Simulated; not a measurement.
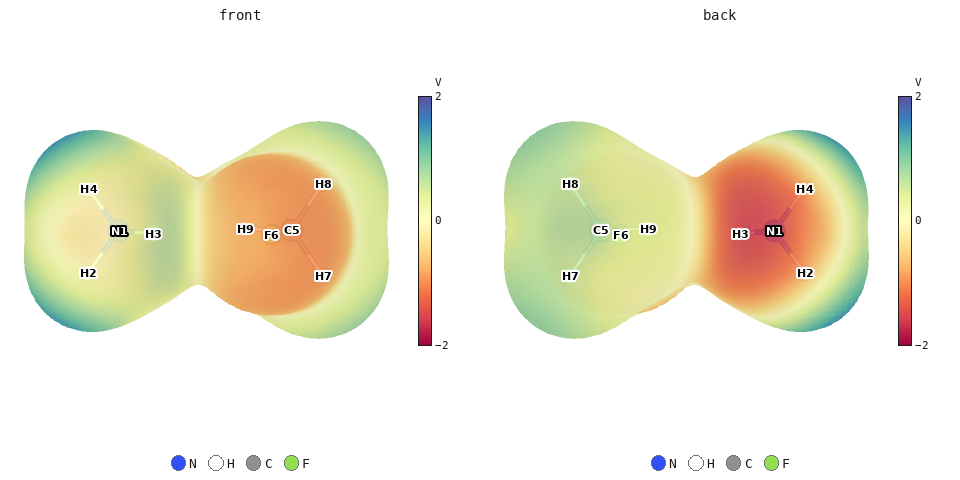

Figure 1: NH3···CH3F (SMILES N.CF). The electrostatic potential painted on the density surface at 0.002 e/bohr³, seen from the front and from behind; red is negative and blue positive.

Geometry: PBE0-D4/def2-TZVP.

These are results of RKS PBE0-D4/def2-TZVPPD, not measurements.

Input

```
crystal:
  periodic: [false, false, false]
  atoms:
    - {symbol: N, position_ang: [0.010886, -0.142125, -1.783221]}
    - {symbol: H, position_ang: [-0.801784, -0.182248, -2.385707]}
    - {symbol: H, position_ang: [-0.093751, 0.674397, -1.191312]}
    - {symbol: H, position_ang: [0.813622, 0.019934, -2.378539]}
    - {symbol: C, position_ang: [0.022419, -0.138647, 1.571410]}
    - {symbol: F, position_ang: [-0.141436, 1.143500, 1.072193]}
    - {symbol: H, position_ang: [-0.843119, -0.384118, 2.190247]}
    - {symbol: H, position_ang: [0.931575, -0.162953, 2.175769]}
    - {symbol: H, position_ang: [0.101588, -0.827740, 0.729062]}
basis:
  gaussian: {orbitals: "def2-TZVPPD.json"}
hamiltonian: {xc: pbe0, dispersion: d4}
output: {orbitals: {seedname: orbitals}}
```

Run with:

```sh
dft run in.yaml --threads 4 --pin off --events-out ev --progress --plain --max-ram 9574MiB
```

> Which sites attract a positive test charge, and which a negative one?

A positive charge is drawn to the negative regions and a negative charge to the positive ones. The most negative region (about −1.6 V, or −37 kcal/mol for a unit charge) lies over N1, the most positive (about +1.4 V, or +32 kcal/mol for a unit charge) over H2 and H4. N1 is a likely acceptor of a hydrogen bond.

Cost: the PBE0-D4/def2-TZVPPD run behind this (9 atoms in its input) took 2.3 s of wall time on 4 threads of Arm Neoverse N1. The host was shared, and the program was a development build.
